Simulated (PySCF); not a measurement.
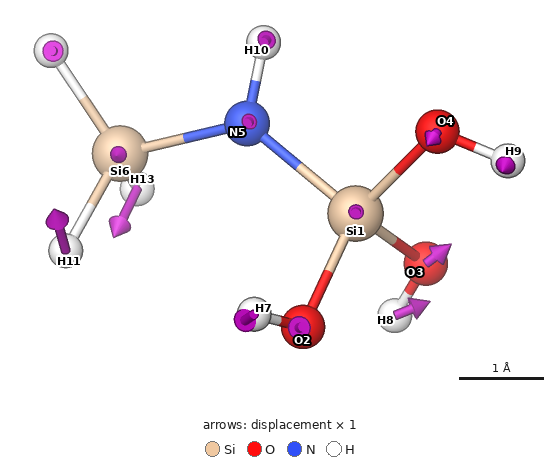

A relaxation of Si2NH7O3. The starting structure is drawn; purple arrows show the displacements, at their true length. The two geometries are superimposed by the best rigid fit.

Style: ball-and-stick. Shown at a tilt.

The start comes from GFN2-xTB. Its atoms were then displaced at random by about 0.03 Å.

These are results of PySCF 2.14.0, density-fitted response routines, PBE0-D3(BJ)/def2-SVP geometry optimisation, gas phase, not measurements. 

**Which element moves most?**

Hydrogen: up to 0.86 Å, against 0.42 Å for oxygen.

**What did the optimiser do to the structure, and how much energy did it gain?**

The energy falls by 83.0 kJ/mol in 18 geometry steps. The atom that moves furthest after the best rigid fit is an H atom (0.86 Å). By element the largest moves are H 0.86 Å, O 0.42 Å, Si 0.22 Å, N 0.20 Å. Among the contacts that change: H–O 0.855 → 0.961 Å, O–Si 1.739 → 1.651 Å, H–O 0.908 → 0.962 Å, H–Si 1.545 → 1.495 Å. Among the angles between lasting bonds that change: O–Si–N 110.3° → 117.3°, Si–O–H 109.3° → 114.5°, O–Si–O 121.3° → 116.1°. Among other motions, groups turn about N–Si by about 25°, N–Si by about 20°. Cost: 2.4 min on 1 thread of Intel(R) Xeon(R) Platinum 8259CL CPU @ 2.50GHz, with other jobs on the host.
